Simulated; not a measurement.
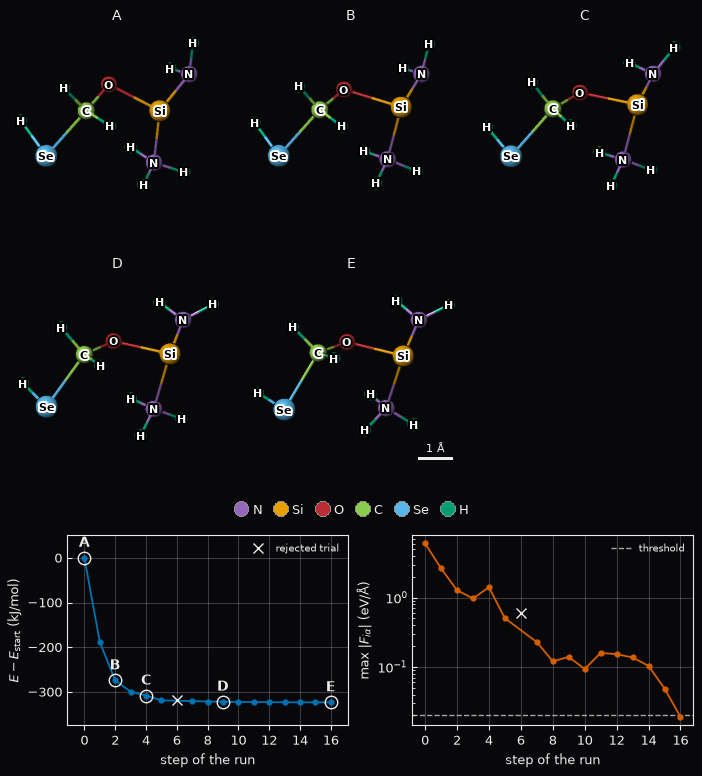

Frames of a relaxation of CH8N2OSeSi, marked on the history of the run. The picture is a ball-and-stick view, seen at a tilt.

The run was meant to prepare an end point of a later path (hydrogen shift) calculation, from a guessed geometry; whether the relaxed structure still is that end point isn't judged here.

These are results of RHF/def2-SVP, not measurements. Settings: no spin polarisation; force threshold 0.02 eV/Å; at most 50 steps.

### Describe the path.

The atom that moves furthest after the best rigid fit is an H atom (0.84 Å). By element the largest moves are H 0.84 Å, Se 0.50 Å, Si 0.47 Å, O 0.31 Å, N 0.21 Å, C 0.19 Å. Near-neighbour distances that change, for instance: N–Si 1.781 → 2.126 Å, C–O 1.458 → 1.358 Å, H–N 1.072 → 1.000 Å, C–Se 1.935 → 1.990 Å. Bond angles that change, for instance: N–Si–O 113.9° → 87.8°, Si–N–H 88.5° → 108.4°, Si–O–C 108.0° → 125.6°. Among other motions, groups turn about N–Si by about 20°. Over 15 accepted moves (16 points after the start) the energy falls by 323.4 kJ/mol. The largest force component goes from 6 to 0.019 eV/Å. The line search rejected the trial step at point 6 of the run, counted from 0. From step 0 to 2: the Si atom moves most (0.39 Å), energy −274.4 kJ/mol. From step 2 to 4: an H atom moves most (0.39 Å), energy −34.0 kJ/mol. From step 4 to 9: an H atom moves most (0.38 Å), energy −13.7 kJ/mol. From step 9 to 16: an H atom moves most (0.36 Å), energy −1.37 kJ/mol.

```tsv
step	E − E(0), kJ/mol	largest force component, eV/Å	note
0	0.00	6.0429	
1	-188.67	2.6460	
2	-274.39	1.2783	
3	-299.56	0.9717	
4	-308.40	1.4085	
5	-318.96	0.5046	
6	-318.64	0.5912	rejected
7	-320.69	0.2283	
8	-321.57	0.1206	
9	-322.07	0.1396	
10	-322.48	0.0936	
11	-322.75	0.1593	
12	-323.05	0.1529	
13	-323.28	0.1371	
14	-323.36	0.1036	
15	-323.41	0.0489	
16	-323.44	0.0191
```

Limits of the set-up: Hartree-Fock leaves out electron correlation.

Time and hardware: the run behind this (14 atoms in its input) needed 77 s of wall time on 2 threads of Intel Xeon Platinum 8259CL (Skylake/Cascade Lake), with a peak memory of 0.47 GiB. Launch command: `dft run input.yaml --threads 2 --pin off --max-ram 3072MiB --backend cpu --events-out ev --progress --plain --runs-dir out`. The host was shared with other jobs. The program was a development build.
